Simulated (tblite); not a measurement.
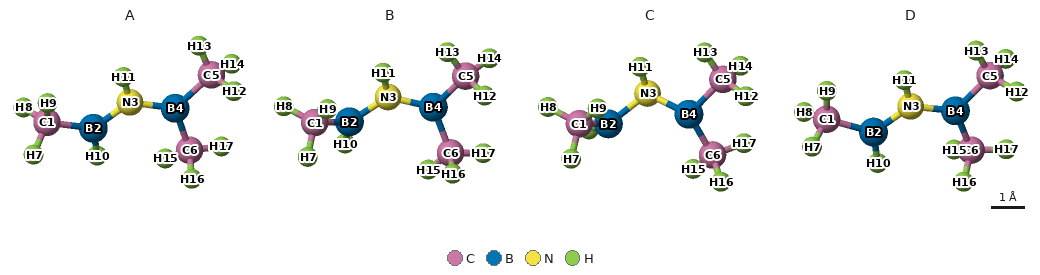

4 geometries from one relaxation of C₃H₁₁B₂N, in shuffled order. The picture is a ball-and-stick view, seen at a tilt.

These are results of tblite 0.8.0, GFN2-xTB geometry optimisation, gas phase, not measurements. 

> Put them in the order of the run, from the start to the converged end.

C, B, A, D. They are steps 0, 22, 44, 134, at +169.2 kJ/mol, +30.7 kJ/mol, +4.57 kJ/mol relative to the last. H10 moves most after the best rigid fit: 1.60 Å. Largest moves by element: H 1.60 Å, N 1.01 Å, B 0.63 Å, C 0.47 Å. Some distances before and after: N3–B4 1.531 → 1.420 Å, B2–N3 1.506 → 1.409 Å, N3–H11 1.050 → 1.013 Å, C1–H9 1.121 → 1.089 Å. Among the angles between lasting bonds that change: B2–N3–B4 112.5° → 130.9°, B4–N3–H11 104.8° → 114.4°, B2–N3–H11 106.7° → 114.8°. After 134 geometry steps the energy has fallen by 169.2 kJ/mol.

Timing: the GFN2-xTB geometry optimisation behind this (17 atoms in its input) took 0.65 s (wall time) on one thread of Arm Neoverse V1, with a peak memory of 0.18 GiB. The host was shared, so the time is rough.
